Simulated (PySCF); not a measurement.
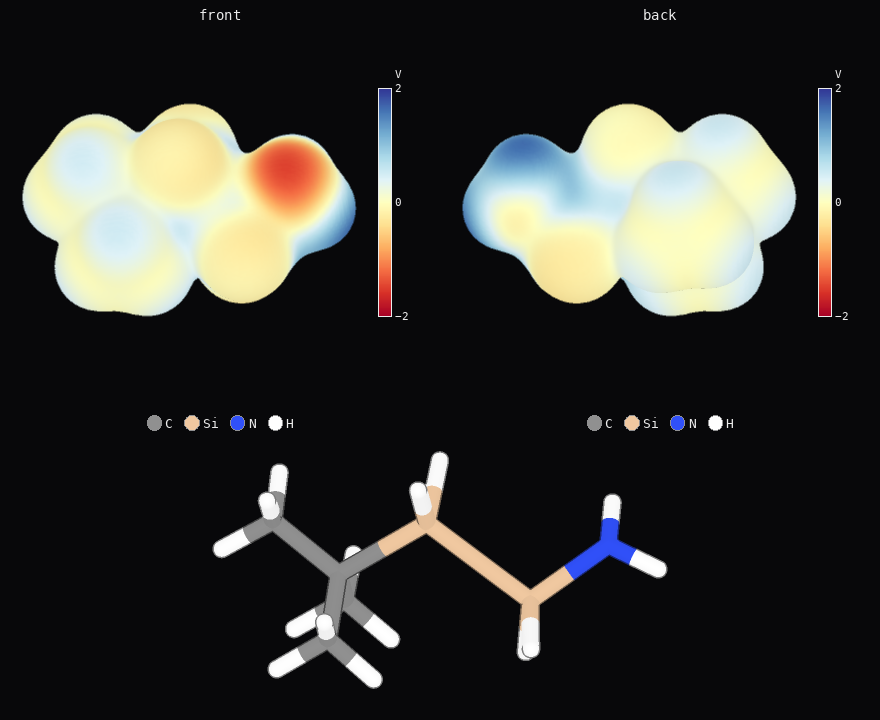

*C$_{4}$H$_{15}$NSi$_{2}$ (SMILES CC(C)(C)[SiH2][SiH2]N). The electrostatic potential painted on the density surface at 0.002 e/bohr³, seen from the front and from behind; the colour scale runs from red (negative) to blue (positive). The bare structure is drawn below in the same view.*

Geometry: PBE0-D3(BJ)/def2-SVP.

The calculation used PBE0/pcSseg-1, SCF density, gas phase, non-relativistic (PySCF).

```yaml
atoms:
  - { symbol: C, position_ang: [-1.0687, -0.5061, -1.1427] }
  - { symbol: C, position_ang: [-0.8400, 0.2149, 0.1884] }
  - { symbol: C, position_ang: [-1.0129, -0.7660, 1.3517] }
  - { symbol: C, position_ang: [-1.8330, 1.3716, 0.3308] }
  - { symbol: Si, position_ang: [0.9398, 0.9174, 0.2306] }
  - { symbol: Si, position_ang: [2.5703, -0.7716, 0.1768] }
  - { symbol: N, position_ang: [4.1010, -0.0218, -0.1720] }
  - { symbol: H, position_ang: [-0.9358, 0.1705, -2.0023] }
  - { symbol: H, position_ang: [-0.3812, -1.3559, -1.2751] }
  - { symbol: H, position_ang: [-2.0987, -0.9024, -1.1908] }
  - { symbol: H, position_ang: [-0.3254, -1.6245, 1.2735] }
  - { symbol: H, position_ang: [-0.8361, -0.2830, 2.3263] }
  - { symbol: H, position_ang: [-2.0409, -1.1701, 1.3642] }
  - { symbol: H, position_ang: [-2.8703, 0.9915, 0.3074] }
  - { symbol: H, position_ang: [-1.7306, 2.1027, -0.4869] }
  - { symbol: H, position_ang: [-1.6995, 1.9106, 1.2824] }
  - { symbol: H, position_ang: [1.1263, 1.7360, 1.4734] }
  - { symbol: H, position_ang: [1.1450, 1.8310, -0.9440] }
  - { symbol: H, position_ang: [2.6892, -1.4409, 1.5110] }
  - { symbol: H, position_ang: [2.1366, -1.8540, -0.7803] }
  - { symbol: H, position_ang: [4.9458, -0.5810, -0.1139] }
  - { symbol: H, position_ang: [4.1567, 0.6130, -0.9612] }
```

Where is the surface potential most negative and most positive?

Answer. The most negative region (about −1.4 V) lies over N7, the most positive (about +1.6 V) over H21 and H22. N7 is a likely acceptor of a hydrogen bond.

How polar is the molecule by this calculation?

Answer. Its dipole moment is 0.95 D.

Timing: the PBE0/pcSseg-1 NMR shielding run behind this (22 atoms in its input) needed 76 s (wall time) on one thread of Arm Neoverse N1, with a peak memory of 0.92 GiB. The host was shared with other jobs.
